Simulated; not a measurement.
# GaP/AlP: band offsets and transmission through a thin layer, part 2 of 6

Is the second crystal in GaP/AlP a barrier for electrons, for holes, or both? The lead is GaP zinc blende(001) and the layer set into it AlP zinc blende(001), on a common net of side 3.896 Å (+0.0 % and +0.0 % against typed lattice constants near PBE's). Layer spacings come from each crystal relaxed along the normal on that net, and the joins take bond lengths estimated from both crystals. The first steps treat the bulk crystals alone.

PBE DFT, plane waves, PAW files (the session's first sound run).

So far, gap on the k-mesh (eV): step 3 (the bulk crystal and its band edges, crystal GaP zinc …) 1.57.

**5. The bulk crystal and its band edges, crystal AlP zinc blende(001)**

The band edges of the next crystal.

Input file input.yaml:

```yaml
crystal:
  lattice:
    - [3.8961583643, 0.0, 0.0]
    - [0.0, 3.8961583643, 0.0]
    - [0.0, 0.0, 5.5042306676]
  atoms:
    - { symbol: Al, position: [0.0, 0.0, 0.0] }
    - { symbol: P, position: [0.5, 0.0, 0.25] }
    - { symbol: Al, position: [0.5, 0.5, 0.5] }
    - { symbol: P, position: [0.0, 0.5, 0.75] }
kpoints:
  mp_grid: { grid: [6, 6, 6] }
  band_path: { path: [VBM, CBM], npoints: 24 }
scf:
  occupations: { method: fixed }
  max_iter: 120
hamiltonian:
  xc: pbe
output:
  eigenvalues: true
checkpoint:
  write: AlP.run
  compress: false
  write_wavefunctions: false
```

Started as:

```
$ dft run input.yaml --threads 8 --pin off --max-ram 20480MiB --backend cpu --events-out ev --progress --plain --runs-dir out
```

Numbers of over 12 decimals in the logs are rounded to 6 here.

The program printed:

```text
[...]
Crystal: 4 atoms, lattice volume = 83.554 Å³
Basis set: ecut = 420 eV, 1659 PW (Γ)
Bands: 12, of which v1, the nominal top of the filled ones, is band 8 counted from 1 (7 counted from 0)
Symmetry: 16 space group operations
[...]
k-points: 40 of 216 (time reversal used)
[...]
SCF iter   1: F=—  HF=-2588.883548 eV  |F-HF|=—  |Δ(HF+E_count)|=         —  Δρ=1.34e-3  dr2=2.64e-3  ethr=1.77e-3  ⟨swp⟩=5.6  Hψ=3022  notcnv=0  defer=71
[...]
SCF iter   6: F=-2588.882940 eV  HF=-2588.882940 eV  |F-HF|=3.64e-12  |Δ(HF+E_count)|=   1.56e-9  Δρ=1.40e-7  dr2=1.80e-11  ethr=9.57e-12  ⟨swp⟩=5.8  Hψ=3188  notcnv=0
SCF 1 converged in 6 iterations: F = -2588.882940 eV  dr2 = 1.80e-11
[...]
SCF converged after 6 iterations
Free energy (F): -2588.882940 eV
[...]
Internal energy: -2588.882940 eV  (E = F + TS)
E sigma→0 (E₀):  -2588.882940 eV
Fermi energy:    4.798706 eV
[...]
--- Band table (eV; the first three rows and the last of 40) ---
  k-point 0: bands = [... 4 lower, 2.7455, 4.7940, 4.7940, 4.7987, 6.4239, 7.2661, 7.8793, 9.3206]
  k-point 1: bands = [... 4 lower, 2.8388, 4.2142, 4.5700, 4.5700, 6.5894, 7.4400, 8.4898, 9.0256]
  k-point 2: bands = [... 4 lower, 3.1123, 3.1123, 4.0710, 4.0710, 7.0355, 7.9831, 8.3664, 9.3224]
  k-point 39: bands = [... 4 lower, 1.7253, 1.7253, 2.0727, 2.0727, 9.1182, 9.1182, 10.6115, 10.6115]
```

Wall time 2.3 s (8 threads of Arm Neoverse V2, shared host); peak memory 0.41 GiB; 15 s of CPU time.

This step gave:

```yaml
free_energy: -2588.8829 eV
gap_on_the_k_mesh: 1.625 eV
gap_on_path: 1.625 eV, by band count; negative where bands overlap
```

Levels at VBM (eV): -5.21, -2.05, -2.05, 0.00, 0.00, 0.00, 1.63, 2.47, 3.08, 4.52.

The searched edges give 1.63 eV, as on the mesh.

**6. Transmission through the layer, stack GaP 14 / AlP 2, barrier thickness 2.74 Å**

This step: PBE DFT, plane waves, PAW files; ballistic transmission by layer matching, the first crystal as both leads.

System of this step: GaP (14) / AlP (2). The cell holds 16 atoms: 8 P, 7 Ga and 1 Al. Cell: a = 3.896 Å, b = 3.896 Å, c = 22.004 Å, α = 90.0°, β = 90.0°, γ = 90.0°. Regions: 0: GaP, 14 atoms (7 P and 7 Ga); 1: AlP, 2 atoms (1 P and 1 Al). The structure's axis is c.

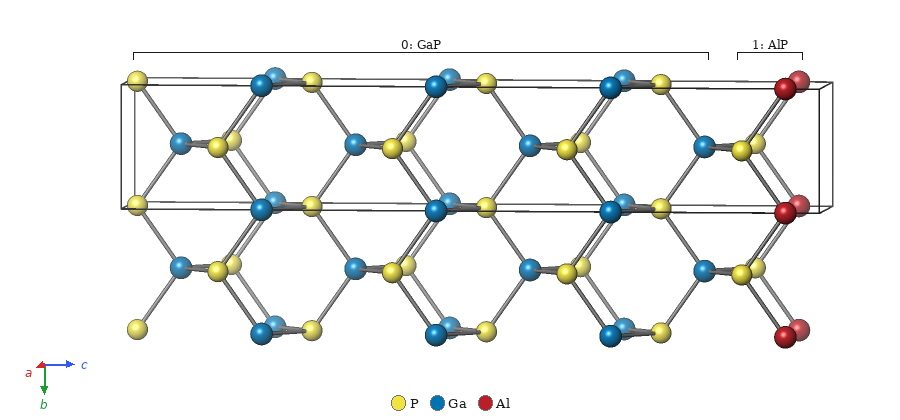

The cell of this step (phosphorus yellow, gallium blue, aluminium red). 1×2×1 cells are drawn. Some periodic images of atoms are drawn too.

The layer is set into the first crystal, whose middle serves as both leads. T(E) is solved over a window about the lead's gap, at the wavevectors (0, 0).

Input file input.yaml:

```yaml
crystal:
  lattice:
    - [3.8961583643, 0.0, 0.0]
    - [0.0, 3.8961583643, 0.0]
    - [0.0, 0.0, 22.0038221452]
  atoms:
    - { symbol: P, position: [0.5, 0.0, 0.0] }
    - { symbol: Ga, position: [0.5, 0.5, 0.0624948021] }
    - { symbol: P, position: [0.0, 0.5, 0.1249896043] }
    - { symbol: Ga, position: [0.0, 0.0, 0.1874844064] }
    - { symbol: P, position: [0.5, 0.0, 0.2499792085] }
    - { symbol: Ga, position: [0.5, 0.5, 0.3124740107] }
    - { symbol: P, position: [0.0, 0.5, 0.3749688128] }
    - { symbol: Ga, position: [0.0, 0.0, 0.4374636149] }
    - { symbol: P, position: [0.5, 0.0, 0.4999584171] }
    - { symbol: Ga, position: [0.5, 0.5, 0.5624532192] }
    - { symbol: P, position: [0.0, 0.5, 0.6249480213] }
    - { symbol: Ga, position: [0.0, 0.0, 0.6874428235] }
    - { symbol: P, position: [0.5, 0.0, 0.7499376256] }
    - { symbol: Ga, position: [0.5, 0.5, 0.8124324278] }
    - { symbol: P, position: [0.0, 0.5, 0.8753415573] }
    - { symbol: Al, position: [0.0, 0.0, 0.9378787683] }
kpoints:
  mp_grid: { grid: [6, 6, 1] }
scf:
  occupations: { method: fixed }
  max_iter: 120
hamiltonian:
  xc: pbe
output:
  eigenvalues: true
  transmission:
    leads: [[6, 8]]
    kpoints: [[0.0, 0.0]]
    e_range: [-1.5, 3.6]
    de: 0.06
  write_potential: true
  write_density: true
  volumetric_format: npy
```

The program printed:

```text
[...]
Crystal: 16 atoms, lattice volume = 334.019 Å³
Basis set: ecut = 420 eV, 6585 PW (Γ)
Bands: 83, of which v1, the nominal top of the filled ones, is band 67 counted from 1 (66 counted from 0)
Symmetry: 4 space group operations
[...]
k-points: 16 of 36
[...]
SCF iter   1: F=—  HF=-33071.318367 eV  |F-HF|=—  |Δ(HF+E_count)|=         —  Δρ=1.33e-3  dr2=1.07e-2  ethr=1.77e-3  ⟨swp⟩=6.0  Hψ=4676  notcnv=0  defer=200
[...]
SCF iter   8: F=-33071.308799 eV  HF=-33071.308799 eV  |F-HF|=1.95e-8  |Δ(HF+E_count)|=   5.46e-8  Δρ=1.88e-6  dr2=3.17e-8  ethr=7.46e-11  ⟨swp⟩=13.7  Hψ=6598  notcnv=0
SCF 1 converged in 8 iterations: F = -33071.308799 eV  dr2 = 3.17e-8
[...]
transmission: 4 of 34 steps passed
transmission: 20 of 34 steps passed
transmission: 34 of 34 steps passed
SCF converged after 8 iterations
Free energy (F): -33071.308799 eV
[...]
Internal energy: -33071.308799 eV  (E = F + TS)
E sigma→0 (E₀):  -33071.308799 eV
Fermi energy:    6.469343 eV
[...]
--- Band table (eV; the first three rows and the last of 16) ---
  k-point 0: bands = [... 63 lower, 5.9120, 6.4623, 6.4692, 6.4693, 8.0779, 8.1088, 8.2178, 8.2601, ... 12 higher]
  k-point 1: bands = [... 63 lower, 5.9147, 6.0339, 6.0423, 6.3682, 8.4331, 8.6716, 8.7488, 8.8671, ... 12 higher]
  k-point 2: bands = [... 63 lower, 5.4680, 5.7432, 5.8038, 5.9993, 8.5243, 8.6102, 8.6858, 8.8790, ... 12 higher]
  k-point 15: bands = [... 63 lower, 3.9537, 3.9545, 3.9601, 3.9638, 8.1504, 8.1660, 8.2565, 8.4857, ... 12 higher]
--- Transmission ---
  basis      : 137 plane waves across, 34 finite elements along
  points     : 1, as listed
  energies   : 86 from -1.500000 to 3.600000 eV about the Fermi level, 0.060000 eV apart; the leads are filled to 0.796308 eV, and channels, transmission and decay are at 0.780000 eV
  crystal 0  : P1Ga1, at the sites [6, 8], period 2.7502 Å, over 20.63 Å; its Hamiltonian steps by up to 0.4 meV
    offset         : up to 0.0000 Å between an atom of the period and one for which it stands
    channels       : 0.000000e0 a spin
    conductance    : none, the energies end too early or step too widely for 300 K: set another output.transmission.e_range or a lower de, or, where they end at an eighth of basis.ecutwfc, a higher one
    slowest decay  : 0.0999 /Å at (0.0000, 0.0000)
  junction   : crystal 0 to crystal 0, 10.31 to 29.56 Å
    transmission   : 0.000000e0 a spin
[...]
```

Wall time 9.7 s (8 threads); peak memory 1.4 GiB.

Numbers from this step:

```
free energy                                     : -33071.3088 eV
Fermi energy                                    : 6.469 eV
gap on the k-mesh                               : 1.593 eV
potential step in the lower lead                : 0.4 meV
slowest decay in the lead, at its filling level : 0.0999 Å⁻¹
```

One spin. Table of transmission, mean over the listed wavevectors by energy, zero at the highest filled level on the SCF mesh:

```
energy (eV)  transmission, mean over the listed wavevectors
    -1.5000                                            2.82
    -1.2600                                            2.81
    -1.0200                                            2.80
    -0.7800                                            2.78
    -0.4800                                            2.71
    -0.2400                                            2.57
     0.0000                                            1.71
     0.2400                                               0
     0.4800                                               0
     0.7200                                               0
     1.0200                                               0
     1.2600                                               0
     1.5000                                               0
     1.7400                                            1.27
     1.9800                                            2.09
     2.2200                                            2.30
     2.5200                                            2.38
     2.7600                                            2.30
     3.0000                                           0.868
     3.2400                                           0.986
     3.4800                                           1.000
```

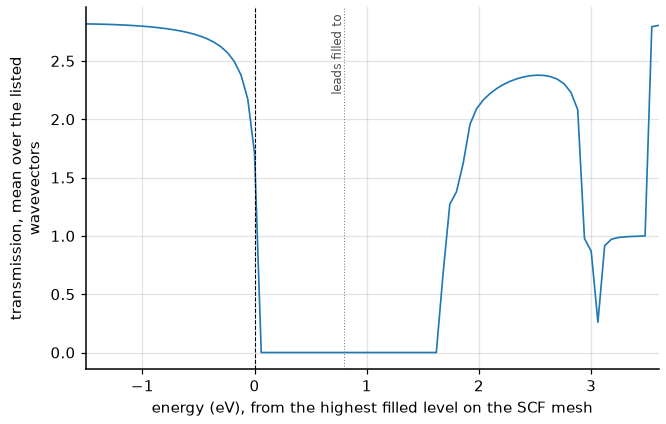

Transmission, mean over the listed wavevectors against energy.

Lower lead, k parallel (0, 0); values up to 1.5 1/Å, a degenerate pair printed once or twice; energies at which all values exceed this have no row. Im kz of the slowest decaying states against energy, zero at the highest filled level on the SCF mesh:

```
energy (eV)  decay 1 (Å⁻¹)  decay 2 (Å⁻¹)  decay 3 (Å⁻¹)  decay 4 (Å⁻¹)
     -1.500          0.879              -              -              -
     -1.020          0.809              -              -              -
     -0.480          0.724              -              -              -
      0.000          0.639              -              -              -
      0.480         0.0887          0.194          0.194          0.542
      1.020         0.0979          0.260          0.405           1.43
      1.500         0.0553          0.216          0.284           1.40
      1.980          0.288           1.36              -              -
      2.520          0.272           1.32              -              -
      3.000         0.0423          0.239           1.28           1.48
      3.480         0.0147          0.178           1.24           1.24
```

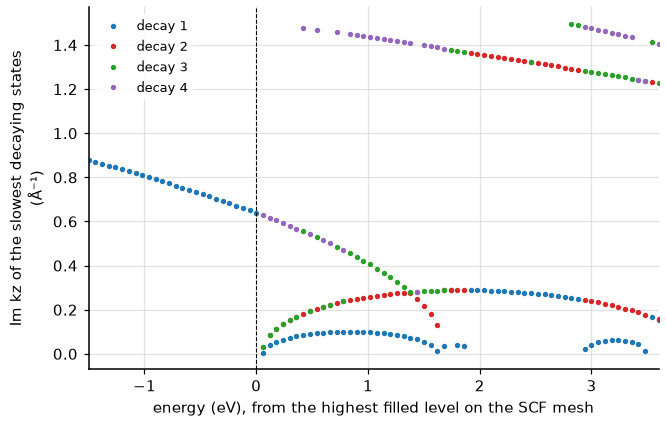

Im kz of the slowest decaying states against energy.

Lower lead, k parallel (0, 0). Table of Re kz of states that move upwards by energy, zero at the highest filled level on the SCF mesh:

```
energy (eV)  channel 1 (Å⁻¹)  channel 2 (Å⁻¹)  channel 3 (Å⁻¹)
     -1.500           -0.551           -0.551           -0.283
     -1.020           -0.412           -0.412           -0.216
     -0.480           -0.260           -0.260           -0.136
      0.000          -0.0728          -0.0728          -0.0393
      0.480                -                -                -
      1.020                -                -                -
      1.500                -                -                -
      1.980            -1.07           -0.685            0.108
      2.520           -0.876           -0.478            0.201
      3.000           -0.754                -                -
      3.480           -0.637                -                -
```

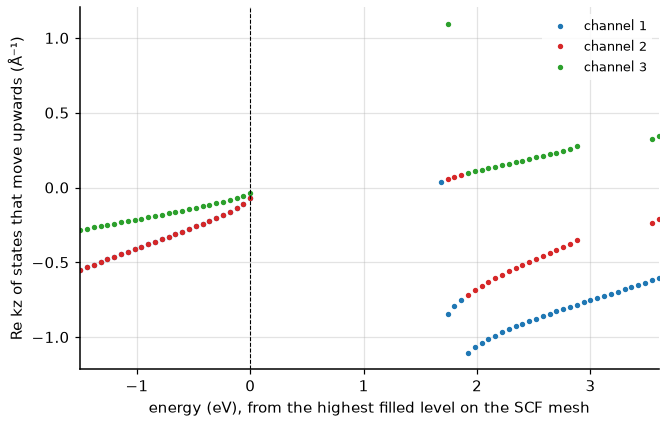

Re kz of states that move upwards, plotted against energy.

At the listed wavevectors the lead's channels close after -0.00 eV and open again at +1.68 eV (grid energies). At +1.88 eV, 0.2 eV over the upper of these grid energies, the mean transmission is 1.7, and at -0.20 eV it is 2.5. In the worse lead the potential repeats within 0.4 meV, which the program lets pass.

**7. Transmission through the layer, stack GaP 14 / AlP 4, barrier thickness 5.5 Å**

System of this step: GaP (14) / AlP (4). The cell holds 18 atoms: 9 P, 7 Ga and 2 Al. Its edges and angles: a = 3.896 Å, b = 3.896 Å, c = 24.909 Å, α = 85.5°, β = 85.5°, γ = 90.0°. Regions: 0: GaP, 14 atoms (7 P and 7 Ga); 1: AlP, 4 atoms (2 P and 2 Al). The structure's axis is c.

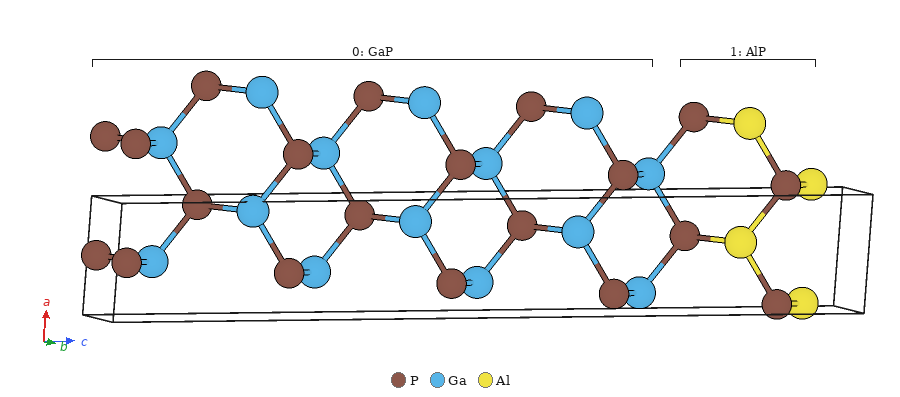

The cell of this step (phosphorus brown, gallium blue, aluminium yellow). 2×1×1 cells are drawn. Some periodic images of atoms are drawn too.

A thicker layer on the same net, with the same lead.

Input file input.yaml:

```yaml
crystal:
  lattice:
    - [3.8961583643, 0.0, 0.0]
    - [0.0, 3.8961583643, 0.0]
    - [1.9480791822, 1.9480791822, 24.755937479]
  atoms:
    - { symbol: P, position: [0.5, 0.0, 0.0] }
    - { symbol: Ga, position: [0.4722263697, 0.4722263697, 0.0555472606] }
    - { symbol: P, position: [-0.0555472606, 0.4444527394, 0.1110945213] }
    - { symbol: Ga, position: [-0.0833208909, -0.0833208909, 0.1666417819] }
    - { symbol: P, position: [0.3889054787, -0.1110945213, 0.2221890425] }
    - { symbol: Ga, position: [0.3611318484, 0.3611318484, 0.2777363031] }
    - { symbol: P, position: [-0.1666417819, 0.3333582181, 0.3332835638] }
    - { symbol: Ga, position: [-0.1944154122, -0.1944154122, 0.3888308244] }
    - { symbol: P, position: [0.2778109575, -0.2221890425, 0.444378085] }
    - { symbol: Ga, position: [0.2500373272, 0.2500373272, 0.4999253456] }
    - { symbol: P, position: [-0.2777363031, 0.2222636969, 0.5554726063] }
    - { symbol: Ga, position: [-0.3055099334, -0.3055099334, 0.6110198669] }
    - { symbol: P, position: [0.1667164362, -0.3332835638, 0.6665671275] }
    - { symbol: Ga, position: [0.1389428059, 0.1389428059, 0.7221143881] }
    - { symbol: P, position: [-0.3890149577, 0.1109850423, 0.7780299155] }
    - { symbol: Al, position: [-0.4168074352, -0.4168074352, 0.8336148703] }
    - { symbol: P, position: [0.0554000874, -0.4445999126, 0.8891998252] }
    - { symbol: Al, position: [0.02760761, 0.02760761, 0.94478478] }
kpoints:
  mp_grid: { grid: [6, 6, 1] }
scf:
  occupations: { method: fixed }
  max_iter: 120
hamiltonian:
  xc: pbe
output:
  eigenvalues: true
  transmission:
    leads: [[6, 8]]
    kpoints: [[0.0, 0.0]]
    e_range: [-1.5, 3.6]
    de: 0.06
  write_potential: true
  write_density: true
  volumetric_format: npy
  elf: true
```

The program printed:

```text
Warning: crystal.symmetry: narrowed to the stabiliser of the k-point mesh — unitary ops 4 → 1; excluded 3 operations that carry a point of the 6×6×1 mesh (shift [0, 0, 0]) off the mesh (the run samples exactly the mesh kpoints.mp_grid names, as under crystal.symmetry.detect: false, and its converged state has the mesh's symmetry, not the crystal's; ε∞, the Born charges and the force constants of a linear response (`dielectric:` by the response, `phonons.method: dfpt`) are averaged over those of the crystal's operations that the state keeps within a tolerance, where `mesh_tensors`, `unaveraged_element` or `gamma_mean_max_change_ev_ang2` stands beside them; [rest of the remark cut]
[...]
Crystal: 18 atoms, lattice volume = 375.796 Å³
Basis set: ecut = 420 eV, 7407 PW (Γ)
Bands: 89, of which v1, the nominal top of the filled ones, is band 71 counted from 1 (70 counted from 0)
Symmetry: 1 space group operations
k-points: 20 of 36 (time reversal used)
[...]
SCF iter   1: F=—  HF=-34365.757552 eV  |F-HF|=—  |Δ(HF+E_count)|=         —  Δρ=1.34e-3  dr2=1.26e-2  ethr=1.77e-3  ⟨swp⟩=6.2  Hψ=6347  notcnv=0  defer=304
[...]
SCF iter   8: F=-34365.751273 eV  HF=-34365.751273 eV  |F-HF|=3.09e-8  |Δ(HF+E_count)|=   8.47e-8  Δρ=1.63e-6  dr2=5.07e-8  ethr=7.04e-11  ⟨swp⟩=13.2  Hψ=8880  notcnv=0
SCF 1 converged in 8 iterations: F = -34365.751273 eV  dr2 = 5.07e-8
[...]
transmission: 4 of 40 steps passed
transmission: 20 of 40 steps passed
transmission: 36 of 40 steps passed
transmission: 40 of 40 steps passed
SCF converged after 8 iterations
Free energy (F): -34365.751273 eV
[...]
Internal energy: -34365.751273 eV  (E = F + TS)
E sigma→0 (E₀):  -34365.751273 eV
Fermi energy:    6.303696 eV
[...]
--- Band table (eV; the first three rows and the last of 20) ---
  k-point 0: bands = [... 67 lower, 5.8654, 6.2893, 6.3035, 6.3037, 7.7947, 8.0485, 8.0782, 8.1976, ... 14 higher]
  k-point 1: bands = [... 67 lower, 5.8700, 5.9051, 5.9599, 6.2049, 8.2451, 8.4108, 8.6917, 8.7073, ... 14 higher]
  k-point 2: bands = [... 67 lower, 5.3866, 5.5785, 5.7150, 5.8481, 8.3086, 8.4329, 8.5891, 8.8493, ... 14 higher]
  k-point 19: bands = [... 67 lower, 3.7179, 3.7384, 3.8242, 3.8250, 7.9276, 8.0680, 8.2456, 8.3284, ... 14 higher]
--- Transmission ---
  basis      : 137 plane waves across, 40 finite elements along
  points     : 1, as listed
[...]
channels       : 0.000000e0 a spin
[...]
slowest decay  : 0.0983 /Å at (0.0000, 0.0000)
  junction   : crystal 0 to crystal 0, 10.31 to 32.32 Å
    transmission   : 0.000000e0 a spin
[...]
```

It took 14 s on 8 threads; peak memory 1.7 GiB; 1.8 min of CPU time.

This step gave:

* free energy: -34365.7513 eV
* Fermi energy: 6.304 eV
* gap on the k-mesh: 1.491 eV
* potential step in the lower lead: 0.6 meV

One spin. The transmission, mean over the listed wavevectors by energy, zero at the highest filled level on the SCF mesh:

```
energy (eV)  transmission, mean over the listed wavevectors
     -1.500                                            2.84
     -1.020                                            2.64
     -0.480                                            2.17
      0.000                                           0.909
      0.480                                               0
      1.020                                               0
      1.500                                               0
      1.980                                            1.84
      2.400                                            2.12
      2.520                                            2.11
      3.000                                           0.779
      3.480                                           0.999
```

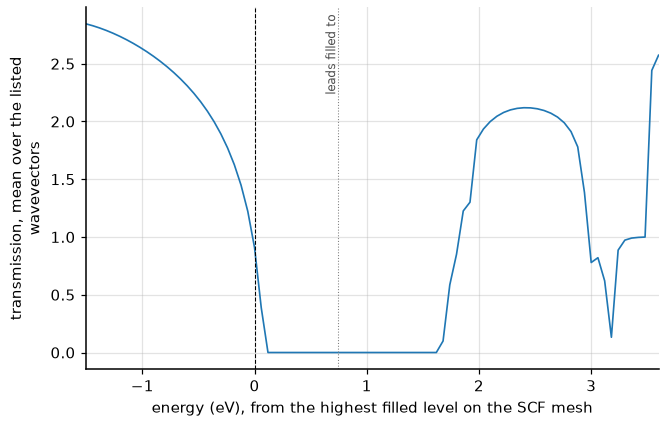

Transmission, mean over the listed wavevectors against energy.

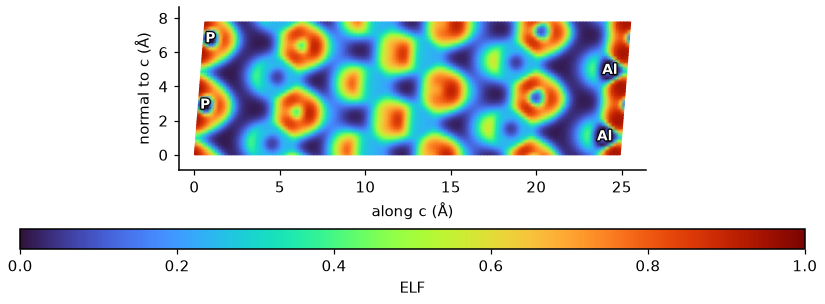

ELF in the ca plane at fractional y = 0.028, with atoms of P and Al within 0.2 Å of it. It is the smooth field of the valence electrons, not physical close to the nuclei. The map starts off the cell's origin, so that atoms lie inside it.

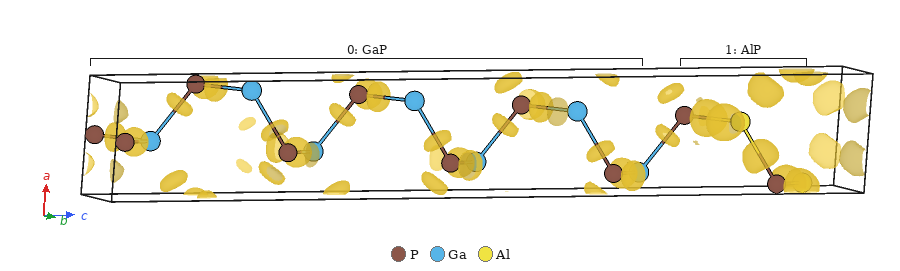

Surface of ELF = 0.85.

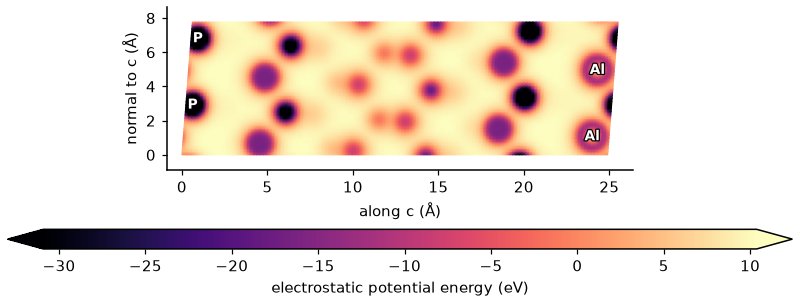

Electrostatic potential energy in the ca plane at fractional y = 0.028, with atoms of P and Al within 0.2 Å of it. With pseudopotentials it is smooth inside the atoms' cores, unlike the true potential. The map starts off the cell's origin, so that atoms lie inside it.

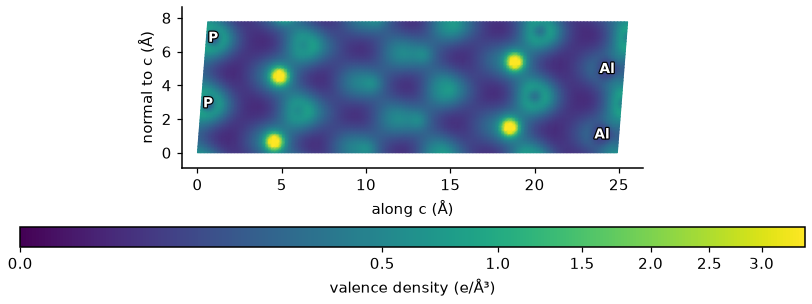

Valence density in the ca plane at fractional y = 0.028, with atoms of P and Al within 0.2 Å of it. It is the smooth field of the valence electrons, not physical close to the nuclei. The map starts off the cell's origin, so that atoms lie inside it. The colour scale is stretched toward low values.

At the listed wavevectors the lead's channels close after +0.06 eV and open again at +1.68 eV (grid energies). At +1.88 eV, 0.2 eV over the upper of these grid energies, the mean transmission is 1.3, and at -0.14 eV it is 1.5. In the worse lead the potential repeats within 0.6 meV, which the program lets pass.

(Part 2 of 6 ends here.)

[Logs are printed without paths, hosts, clocks, repeated set-up lines and the standing remarks that a program may print on its own settings, such as how far it seeks lower states.]

[Hosts, paths, dates, database ids (printed as entryN), source tags and the programs' standing remarks are cut or masked in the printed files.]
